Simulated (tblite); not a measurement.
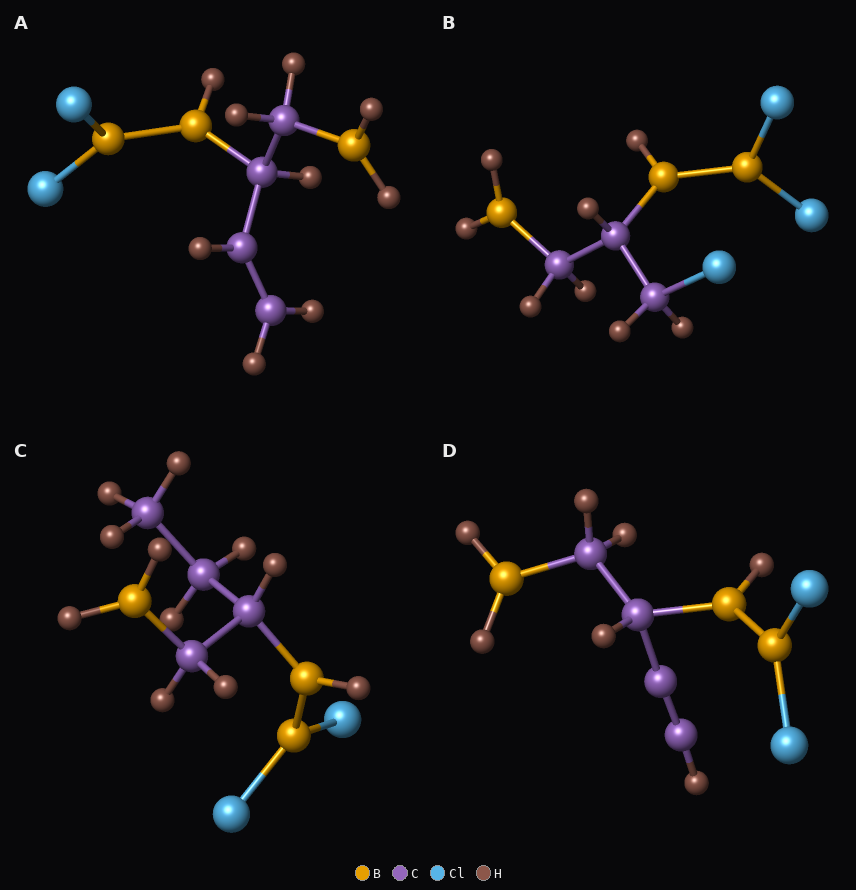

Simulated data, not a measurement (program: tblite).

```xyz
18
charge 0, multiplicity 1
B     2.3950   -0.4311    0.6658
C     1.1453    0.5171    0.6585
C     0.1449    0.3113   -0.5206
B    -0.8661    1.4978   -0.2449
B    -2.2105    1.2906    0.7054
Cl   -2.1267    1.2198    2.4401
Cl   -3.7945    1.1057    0.0313
C    -0.4389   -1.0628   -0.4578
C    -0.4479   -1.9176   -1.4634
H     2.5851   -1.2031   -0.1888
H     3.1528   -0.3383    1.5512
H     0.6089    0.4094    1.6065
H     1.4978    1.5540    0.6600
H     0.7016    0.4138   -1.4546
H    -0.5646    2.5400   -0.6916
H    -0.8860   -1.3331    0.4909
H    -0.0125   -1.6726   -2.4184
H    -0.8924   -2.8945   -1.3813
```

> Which panel shows the molecule in this file?

A. The file holds C4H9B3Cl2, `BC[C@H](BB(Cl)Cl)C=C`.

Cost: 4 timed runs behind this (inputs of 16 to 20 atoms) took 0.56 to 0.8 s of wall time each, on one thread of Arm Neoverse V2. The hosts were shared, so the times are rough.
